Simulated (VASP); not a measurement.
# Sn: accuracy against cost in the SCF threshold and k-mesh

How sensitive are energy, pressure and forces of Sn to the SCF threshold and k-mesh? The series runs use LDA. The SCF threshold tried: EDIFF = 0.01; EDIFF = 0.001; EDIFF = 1E-04; EDIFF = 1E-05; EDIFF = 1E-06; EDIFF = 1E-08. The k-mesh tried: 2 2 2; 3 3 3; 4 4 4; 5 5 5; 7 7 7; 9 9 9; 11 11 11. The atoms of the start are displaced at random from the sites of a Fd-3m cell.

Program: VASP 6.6.1. Level of theory: LDA; plane waves and PAW (Sn_d). Results are calculated unless marked as measured.

The database entry behind the starting cell differs from later determinations by our own check (about 0.3 % short, nanocrystals), so it need not match the best structure at ambient conditions.

## Step 1: The structure

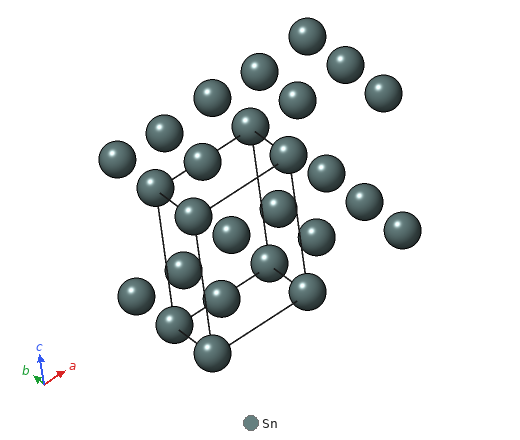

Start, viewed slightly off an axis; tin teal. 2×2×2 cells are drawn. Some periodic images of atoms are drawn too.

## Step 2: SCF threshold: EDIFF = 0.01

EDIFF stops the electronic loop; forces need it tighter than energies do. LDA, the lowest rung, knows the local density alone.

Contents of INCAR:

```
SYSTEM = Sn
PREC = Accurate
ENCUT = 400
EDIFF = 0.01
NELM = 100
ISMEAR = -1
SIGMA = 0.05
LREAL = .FALSE.
ALGO = Normal
GGA = CA
NBANDS = 20
LORBIT = 11
LWAVE = .FALSE.
LCHARG = .FALSE.
KPAR = 2
ISIF = 2
```

Contents of POSCAR:

```
Sn
1.0
    0.0000000000      3.2333428000      3.2333428000
    3.2333428000      0.0000000000      3.2333428000
    3.2333428000      3.2333428000      0.0000000000
Sn
2
Direct
    0.0013240000      0.0090190000      0.0125880000
    0.2446710000      0.2590020000      0.2500090000
```

Contents of KPOINTS:

```
Automatic mesh
0
Gamma
6 6 6
0 0 0
```

PAW data sets: Sn_d (PBE family, release 64).

Command:

```sh
$ mpirun -np 2 vasp_std
```

The log of the run:

```text
[banner, memory and clock lines left out]
running    2 mpi-ranks, on    1 nodes
 distrk:  each k-point on    1 cores,    2 groups
 distr:  one band on    1 cores,    1 groups

 POSCAR found type information on POSCAR Sn
 POSCAR found :  1 types and       2 ions
|                                                                             |
|               ----> ADVICE to this user running VASP <----                  |
|                                                                             |
|     You enforced a specific xc type in the INCAR file but a different       |
|     [... a line on the potential file left out ...]
|     I HOPE YOU KNOW WHAT YOU ARE DOING!                                     |
|                                                                             |

 LDA part: xc-table for (Slater(with rela. corr.)+CA(PZ))
 , standard interpolation
 POSCAR, INCAR and KPOINTS ok, starting setup
 FFT: planning ... GRIDC
 FFT: planning ... GRID_SOFT
 FFT: planning ... GRID
 WAVECAR not read
 entering main loop
       N       E                     dE             d eps       ncg     rms          rms(c)
DAV:   1     0.203833601946E+03    0.20383E+03   -0.12845E+04  4516   0.173E+03
DAV:   2     0.120414354856E+02   -0.19179E+03   -0.18843E+03  4504   0.397E+02
DAV:   3    -0.846159256524E+01   -0.20503E+02   -0.20398E+02  5148   0.134E+02
DAV:   4    -0.911055306027E+01   -0.64896E+00   -0.64870E+00  5068   0.270E+01
DAV:   5    -0.913693926344E+01   -0.26386E-01   -0.26386E-01  6340   0.497E+00    0.341E+00
DAV:   6    -0.901679820682E+01    0.12014E+00   -0.80790E-02  6028   0.405E+00    0.183E+00
DAV:   7    -0.896351645368E+01    0.53282E-01   -0.83643E-02  5392   0.336E+00    0.185E-01
DAV:   8    -0.896354639279E+01   -0.29939E-04   -0.90422E-03  3000   0.121E+00
   1 F= -.89635464E+01 E0= -.89620316E+01  d E =-.302954E-02
```

Run time: 12 s. Hardware: 2 MPI ranks of Intel Xeon 6975P-C (Granite Rapids), shared host; peak memory 0.37 GiB.

The logs omit lines about the potential files and the build; timing stands in the text.

OUTCAR, selected parts (step 2):

```text
ion  position               nearest neighbor table
   1  0.001  0.009  0.013-   2 2.73   2 2.80   2 2.83   2 2.85
   2  0.245  0.259  0.250-   1 2.73   1 2.80   1 2.83   1 2.85

  LATTYP: Found a face centered cubic cell.
 ALAT       =     6.4666856000

 Subroutine GETGRP returns: Found  2 space group operations
 (whereof  1 operations were pure point group operations)

The static configuration has the point symmetry C_1 .
 The point group associated with its full space group is S_2 .

 Found    112 irreducible k-points:

   k-points           NKPTS =    112   k-points in BZ     NKDIM =    112   number of bands    NBANDS=     20

   dimension x,y,z NGX =    30 NGY =   30 NGZ =   30
   dimension x,y,z NGXF=    60 NGYF=   60 NGZF=   60

   ENCUT  =  400.0 eV  29.40 Ry    5.42 a.u.   7.46  7.46  7.46*2*pi/ulx,y,z

   NELECT =      28.0000    total number of electrons

 k-points in reciprocal lattice and weights: Automatic mesh
   0.00000000  0.00000000  0.00000000       0.005
   0.16666667  0.00000000  0.00000000       0.009
   0.00000000  0.16666667  0.00000000       0.009
   0.00000000  0.00000000  0.16666667       0.009
   0.16666667  0.16666667  0.16666667       0.009
   0.33333333  0.00000000  0.00000000       0.009
   0.00000000  0.33333333  0.00000000       0.009
   0.00000000  0.00000000  0.33333333       0.009
   0.33333333  0.33333333  0.33333333       0.009
[...]
-0.33333333  0.16666667  0.50000000       0.009
   0.16666667  0.50000000 -0.33333333       0.009

 average (electrostatic) potential at core
       1-101.1889       2-101.1889

 E-fermi :   5.3253

 k-point     1 :       0.0000    0.0000    0.0000
  band No.  band energies     occupation
    ...
      9     -15.7046      2.00000
     10     -15.7000      2.00000
     11      -5.2876      2.00000
     12       4.7206      1.99999
     13       5.2598      1.57510
     14       5.5994      0.00828
     15       5.7457      0.00045
     16       7.4059      0.00000
     17       7.5272      0.00000
     18       7.8315      0.00000
    ...

 k-point     2 :       0.1667    0.0000    0.0000
  band No.  band energies     occupation
    ...
     10     -15.6701      2.00000
     11      -5.0212      2.00000
     12       2.6326      2.00000
     13       4.8921      1.99965
     14       5.2212      1.77800
     15       5.9043      0.00002
     16       7.9976      0.00000
     17       8.3364      0.00000
     18       8.7825      0.00000
     19      11.4335      0.00000
    ...

 k-point     3 :       0.0000    0.1667    0.0000
  band No.  band energies     occupation
    ...
     10     -15.6676      2.00000
     11      -5.0183      2.00000
     12       2.5780      2.00000
     13       4.9132      1.99947
     14       5.2510      1.63097
     15       5.9425      0.00001
     16       7.9830      0.00000
     17       8.3234      0.00000
     18       8.7829      0.00000
     19      11.4425      0.00000
    ...

  Total       -0.2963665     -0.3199971     -0.2830275      0.2402060      0.4036450      0.6010253
  in kB       -7.0235146     -7.5835287     -6.7073969      5.6925801      9.5658795     14.2435439
  external PRESSURE =      -7.1048134 kB  Pullay stress =       0.0000000 kB

  energy-cutoff  :      400.00
  volume of cell :       67.61
      direct lattice vectors                 reciprocal lattice vectors
     0.000000000  3.233342800  3.233342800    -0.154638723  0.154638723  0.154638723
     3.233342800  0.000000000  3.233342800     0.154638723 -0.154638723  0.154638723
     3.233342800  3.233342800  0.000000000     0.154638723  0.154638723 -0.154638723

 POSITION                                       TOTAL-FORCE (eV/Angst)
 -----------------------------------------------------------------------------------
      0.06986      0.04498      0.03344        -0.340879     -0.492916     -0.218144
      1.64581      1.59947      1.62855         0.340879      0.492916      0.218144
 -----------------------------------------------------------------------------------
    total drift:                               -0.000001     -0.000065     -0.000041

  FREE ENERGIE OF THE ION-ELECTRON SYSTEM (eV)
  ---------------------------------------------------
  free  energy   TOTEN  =        -8.9635463928 eV

  energy  without entropy=       -8.9605168509  energy(sigma->0) =       -8.96203162

 total charge
# of ion       s       p       d       tot
------------------------------------------
    1        1.161   1.229   9.976  12.366
    2        1.161   1.229   9.976  12.366
--------------------------------------------------
tot          2.323   2.457  19.952  24.732

[... 3 further parts left out ...]
```

The k-mesh is coarse for a metal. The PAW data sets were made with PBE, though LDA sets exist; this is a small mismatch.

Numbers from this step:

```
electronic steps        : 8
electrons               : 28
bands                   : 20
irreducible k points    : 112
symmetry operations     : 2
free energy (TOTEN)     : -8.964 eV
energy at zero smearing : -8.962 eV
Fermi energy            : 5.325 eV
pressure                : -0.7105 GPa
metallic                : yes
```

The series starts at -4.4810 eV an atom and -0.71 GPa, after 8 cycles in 12 s.

## Step 3: SCF threshold: EDIFF = 0.001

INCAR, as its differences from that of step 2:

```diff
@@ -3,3 +3,3 @@
 ENCUT = 400
-EDIFF = 0.01
+EDIFF = 0.001
 NELM = 100
```

POSCAR is that of step 2.

KPOINTS is that of step 2.

Command:

```sh
$ mpirun -np 2 vasp_std
```

The log of the run:

```text
[banner, memory and clock lines left out]
running    2 mpi-ranks, on    1 nodes
[...]
[... a notice as in an earlier step ...]

 LDA part: xc-table for (Slater(with rela. corr.)+CA(PZ))
 , standard interpolation
 POSCAR, INCAR and KPOINTS ok, starting setup
[...]
entering main loop
       N       E                     dE             d eps       ncg     rms          rms(c)
[... 5 cycles as in an earlier step ...]
DAV:   6    -0.901679819347E+01    0.12014E+00   -0.80790E-02  6040   0.405E+00    0.183E+00
DAV:   7    -0.896351647623E+01    0.53282E-01   -0.83645E-02  5396   0.336E+00    0.185E-01
DAV:   8    -0.896366563352E+01   -0.14916E-03   -0.10235E-02  4956   0.121E+00    0.636E-02
DAV:   9    -0.896378598101E+01   -0.12035E-03   -0.24092E-04  3004   0.141E-01
   1 F= -.89637860E+01 E0= -.89622797E+01  d E =-.301252E-02
```

Wall time 14 s (2 MPI ranks); peak memory 0.37 GiB; 27 s of CPU time.

From OUTCAR (step 3):

```text
  Total        0.1200168      0.0968308      0.1332219      0.2331823      0.3960980      0.5910262
  in kB        2.8442473      2.2947673      3.1571918      5.5261270      9.3870254     14.0065776
  external PRESSURE =       2.7654021 kB  Pullay stress =       0.0000000 kB

 POSITION                                       TOTAL-FORCE (eV/Angst)
 -----------------------------------------------------------------------------------
      0.06986      0.04498      0.03344        -0.339224     -0.490992     -0.216871
      1.64581      1.59947      1.62855         0.339224      0.490992      0.216871
 -----------------------------------------------------------------------------------
    total drift:                               -0.000002     -0.000068     -0.000043

  FREE ENERGIE OF THE ION-ELECTRON SYSTEM (eV)
  ---------------------------------------------------
  free  energy   TOTEN  =        -8.9637859810 eV

  energy  without entropy=       -8.9607734612  energy(sigma->0) =       -8.96227972

[... 2 parts as in an earlier step ...]

[... 1 further part left out ...]
[key lines of the parts left out:]
E-fermi :   5.3276
```

Against the run before the energy moves by -0.12 meV an atom and the pressure by +0.99 GPa, after 9 cycles in 14 s.

## Step 4: SCF threshold: EDIFF = 1E-04

INCAR, as its differences from that of step 3:

```diff
@@ -3,3 +3,3 @@
 ENCUT = 400
-EDIFF = 0.001
+EDIFF = 1E-04
 NELM = 100
```

POSCAR is that of step 3.

KPOINTS is that of step 3.

Command:

```sh
$ mpirun -np 2 vasp_std
```

The log of the run:

```text
[... set-up lines as in an earlier step ...]
 entering main loop
       N       E                     dE             d eps       ncg     rms          rms(c)
[... 8 cycles as in an earlier step ...]
DAV:   9    -0.896379014659E+01   -0.12451E-03   -0.28258E-04  4556   0.141E-01    0.821E-03
DAV:  10    -0.896379263041E+01   -0.24838E-05   -0.22464E-05  2960   0.506E-02
   1 F= -.89637926E+01 E0= -.89622874E+01  d E =-.301043E-02
```

The job ended after 15 s (2 MPI ranks; peak memory 0.38 GiB).

Parts of OUTCAR (step 4):

```text
  Total        0.1594339      0.1372130      0.1723630      0.2303282      0.3919853      0.5852892
  in kB        3.7783837      3.2517765      4.0847861      5.4584887      9.2895597     13.8706189
  external PRESSURE =       3.7049821 kB  Pullay stress =       0.0000000 kB

 POSITION                                       TOTAL-FORCE (eV/Angst)
 -----------------------------------------------------------------------------------
      0.06986      0.04498      0.03344        -0.339148     -0.490937     -0.216780
      1.64581      1.59947      1.62855         0.339148      0.490937      0.216780
 -----------------------------------------------------------------------------------
    total drift:                               -0.000002     -0.000068     -0.000043

  FREE ENERGIE OF THE ION-ELECTRON SYSTEM (eV)
  ---------------------------------------------------
  free  energy   TOTEN  =        -8.9637926304 eV

  energy  without entropy=       -8.9607822047  energy(sigma->0) =       -8.96228742

[... 2 parts as in an earlier step ...]

[... 1 further part left out ...]
[key lines of the parts left out:]
E-fermi :   5.3276
```

Against the run before the energy stays within 0.01 meV an atom; the pressure moves by +0.09 GPa, after 10 cycles in 15 s.

## Step 5: SCF threshold: EDIFF = 1E-05

INCAR, as its differences from that of step 4:

```diff
@@ -3,3 +3,3 @@
 ENCUT = 400
-EDIFF = 1E-04
+EDIFF = 1E-05
 NELM = 100
```

POSCAR is that of step 4.

KPOINTS is that of step 4.

Command:

```sh
$ mpirun -np 2 vasp_std
```

The log of the run:

```text
[... set-up lines as in an earlier step ...]
 entering main loop
       N       E                     dE             d eps       ncg     rms          rms(c)
[... 8 cycles as in an earlier step ...]
DAV:   9    -0.896379234492E+01   -0.12671E-03   -0.30457E-04  5604   0.141E-01    0.852E-03
DAV:  10    -0.896379358221E+01   -0.12373E-05   -0.11328E-05  3720   0.366E-02
   1 F= -.89637936E+01 E0= -.89622884E+01  d E =-.301035E-02
```

It took 16 s on 2 MPI ranks; peak memory 0.37 GiB.

Parts of OUTCAR (step 5):

```text
  Total        0.1652078      0.1426794      0.1782378      0.2309455      0.3929524      0.5865182
  in kB        3.9152168      3.3813235      4.2240125      5.4731187      9.3124788     13.8997443
  external PRESSURE =       3.8401843 kB  Pullay stress =       0.0000000 kB

 POSITION                                       TOTAL-FORCE (eV/Angst)
 -----------------------------------------------------------------------------------
      0.06986      0.04498      0.03344        -0.339013     -0.490813     -0.216675
      1.64581      1.59947      1.62855         0.339013      0.490813      0.216675
 -----------------------------------------------------------------------------------
    total drift:                               -0.000002     -0.000068     -0.000043

  FREE ENERGIE OF THE ION-ELECTRON SYSTEM (eV)
  ---------------------------------------------------
  free  energy   TOTEN  =        -8.9637935822 eV

  energy  without entropy=       -8.9607832274  energy(sigma->0) =       -8.96228840

[... 2 parts as in an earlier step ...]

[... 1 further part left out ...]
[key lines of the parts left out:]
E-fermi :   5.3276
```

Against the run before the energy stays within 0.01 meV an atom; the pressure moves by +0.01 GPa, after 10 cycles in 16 s.

## Step 6: SCF threshold: EDIFF = 1E-06

INCAR, as its differences from that of step 5:

```diff
@@ -3,3 +3,3 @@
 ENCUT = 400
-EDIFF = 1E-05
+EDIFF = 1E-06
 NELM = 100
```

POSCAR is that of step 5.

KPOINTS is that of step 5.

Command:

```sh
$ mpirun -np 2 vasp_std
```

The log of the run:

```text
[... set-up lines as in an earlier step ...]
 entering main loop
       N       E                     dE             d eps       ncg     rms          rms(c)
[... 9 cycles as in an earlier step ...]
DAV:  10    -0.896379385965E+01   -0.15147E-05   -0.14096E-05  6216   0.366E-02    0.448E-03
DAV:  11    -0.896379405019E+01   -0.19054E-06   -0.65896E-07  3932   0.625E-03
   1 F= -.89637941E+01 E0= -.89622893E+01  d E =-.300943E-02
```

It took 17 s on 2 MPI ranks; peak memory 0.38 GiB; 34 s of CPU time.

From OUTCAR (step 6):

```text
  Total        0.1582941      0.1356926      0.1713964      0.2321124      0.3937159      0.5872820
  in kB        3.7513714      3.2157434      4.0618796      5.5007719      9.3305728     13.9178468
  external PRESSURE =       3.6763315 kB  Pullay stress =       0.0000000 kB

 POSITION                                       TOTAL-FORCE (eV/Angst)
 -----------------------------------------------------------------------------------
      0.06986      0.04498      0.03344        -0.339088     -0.490909     -0.216747
      1.64581      1.59947      1.62855         0.339088      0.490909      0.216747
 -----------------------------------------------------------------------------------
    total drift:                               -0.000002     -0.000068     -0.000043

  FREE ENERGIE OF THE ION-ELECTRON SYSTEM (eV)
  ---------------------------------------------------
  free  energy   TOTEN  =        -8.9637940502 eV

  energy  without entropy=       -8.9607846230  energy(sigma->0) =       -8.96228934

[... 2 parts as in an earlier step ...]

[... 1 further part left out ...]
[key lines of the parts left out:]
E-fermi :   5.3280
```

Against the run before the energy stays within 0.01 meV an atom; the pressure moves by -0.02 GPa, after 11 cycles in 17 s.

## Step 7: SCF threshold: EDIFF = 1E-08

INCAR, as its differences from that of step 6:

```diff
@@ -3,3 +3,3 @@
 ENCUT = 400
-EDIFF = 1E-06
+EDIFF = 1E-08
 NELM = 100
```

POSCAR is that of step 6.

KPOINTS is that of step 6.

Command:

```sh
$ mpirun -np 2 vasp_std
```

The log of the run:

```text
[... set-up lines as in an earlier step ...]
 entering main loop
       N       E                     dE             d eps       ncg     rms          rms(c)
[... 9 cycles as in an earlier step ...]
DAV:  10    -0.896379386006E+01   -0.15151E-05   -0.14100E-05  6240   0.366E-02    0.448E-03
DAV:  11    -0.896379405687E+01   -0.19682E-06   -0.71952E-07  5604   0.621E-03    0.574E-04
DAV:  12    -0.896379406337E+01   -0.64970E-08   -0.36321E-08  4696   0.197E-03
   1 F= -.89637941E+01 E0= -.89622893E+01  d E =-.300952E-02
```

It took 19 s on 2 MPI ranks; peak memory 0.37 GiB; 37 s of CPU time.

Parts of OUTCAR (step 7):

```text
  Total        0.1590587      0.1364196      0.1722043      0.2323820      0.3939613      0.5875799
  in kB        3.7694925      3.2329721      4.0810253      5.5071611      9.3363882     13.9249052
  external PRESSURE =       3.6944966 kB  Pullay stress =       0.0000000 kB

 POSITION                                       TOTAL-FORCE (eV/Angst)
 -----------------------------------------------------------------------------------
      0.06986      0.04498      0.03344        -0.339065     -0.490861     -0.216750
      1.64581      1.59947      1.62855         0.339065      0.490861      0.216750
 -----------------------------------------------------------------------------------
    total drift:                               -0.000002     -0.000068     -0.000043

  FREE ENERGIE OF THE ION-ELECTRON SYSTEM (eV)
  ---------------------------------------------------
  free  energy   TOTEN  =        -8.9637940634 eV

  energy  without entropy=       -8.9607845424  energy(sigma->0) =       -8.96228930

[... 2 parts as in an earlier step ...]

[... 1 further part left out ...]
[key lines of the parts left out:]
E-fermi :   5.3280
```

Against the run before the energy stays within 0.01 meV an atom and the pressure within 0.01 GPa, after 12 cycles in 19 s.

## Step 8: The SCF threshold series as a table

This step: convergence of LDA results with the threshold; plane waves and PAW (VASP 6.6.1).

This step runs nothing: it gathers the runs above.

Differences are taken from the run with EDIFF = 1E-08. Results of the series, by row:

```csv
setting,status,energy less the reference (meV/atom),pressure (GPa),largest force difference (meV/Å),SCF cycles,wall time (s)
EDIFF = 0.01,converged,0.1288,-0.7105,2.055,8,12.4
EDIFF = 0.001,converged,0.00479,0.2765,0.159,9,13.8
EDIFF = 1E-04,converged,9.40e-4,0.3705,0.083,10,15.4
EDIFF = 1E-05,converged,4.50e-4,0.384,0.075,10,15.6
EDIFF = 1E-06,converged,-2.00e-5,0.3676,0.048,11,17.4
EDIFF = 1E-08,converged,0,0.3695,0,12,18.8
```

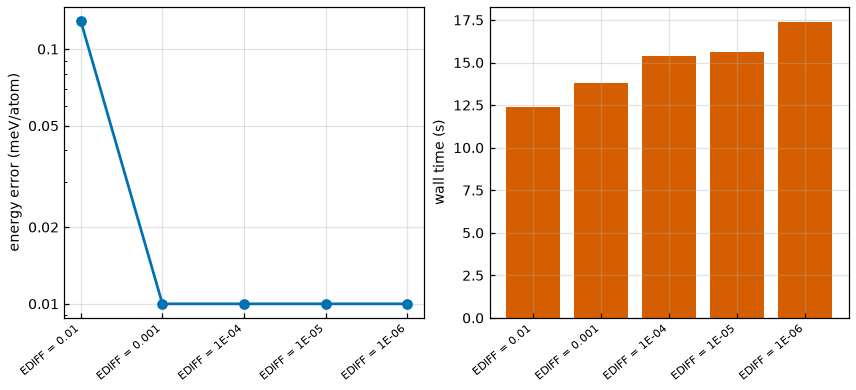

The energy error in size, against the reference run (errors under 0.01 are drawn at 0.01), and the wall time by setting.

(Part 1 of 2 ends here.)

[Lines on the potential files, build, host, timing and source positions are cut from VASP's logs without a mark.]

[Logs are printed without paths, hosts, clocks, repeated set-up lines and the standing remarks that a program may print on its own settings, such as how far it seeks lower states.]

[Hosts, paths, dates, database ids (printed as entryN), source tags and the programs' standing remarks are cut or masked in the printed files.]

[A measured line is paired with the nearest computed mode of its activity, which favours agreement.]

[In band tables of VASP the shares of atoms and orbitals are scaled to a sum of 1 inside the atoms' spheres.]
